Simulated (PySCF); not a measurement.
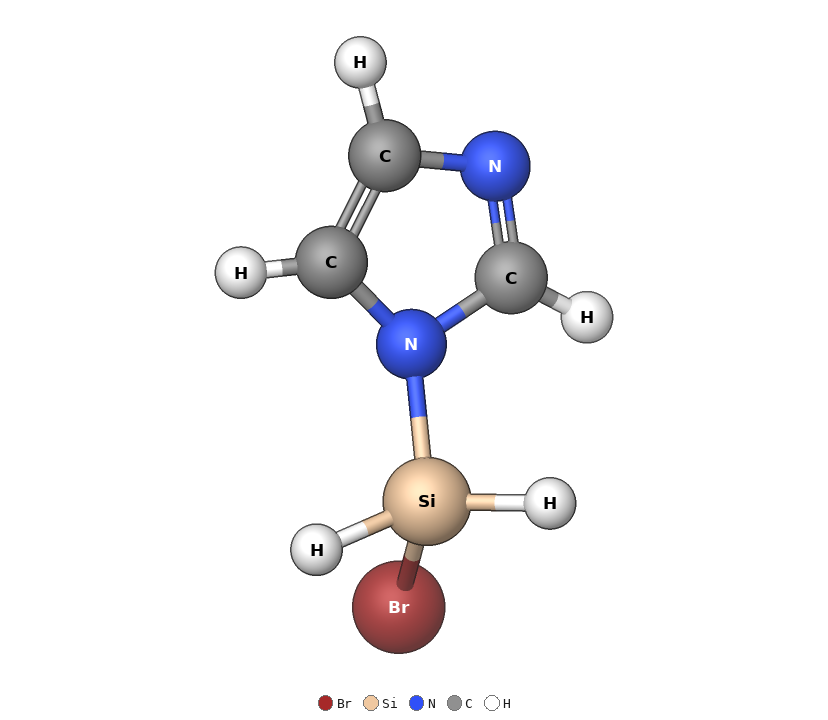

Geometry: a frame of a GFN2-xTB molecular-dynamics simulation, not a minimum. Properties computed with PBE0/pcSseg-1, gas phase (PySCF 2.14.0).

Computed properties:

The species is C3H5BrN2Si (`Br[SiH2]n1ccnc1`).
- dipole moment: 3.30 D
- HOMO energy (Kohn–Sham orbital): −6.95 eV
- LUMO energy (Kohn–Sham orbital): −1.24 eV
- HOMO–LUMO gap: 5.71 eV

The PBE0/pcSseg-1 NMR shielding run behind this (12 atoms in its input) took 58 s of wall time on one thread (processor not recorded).
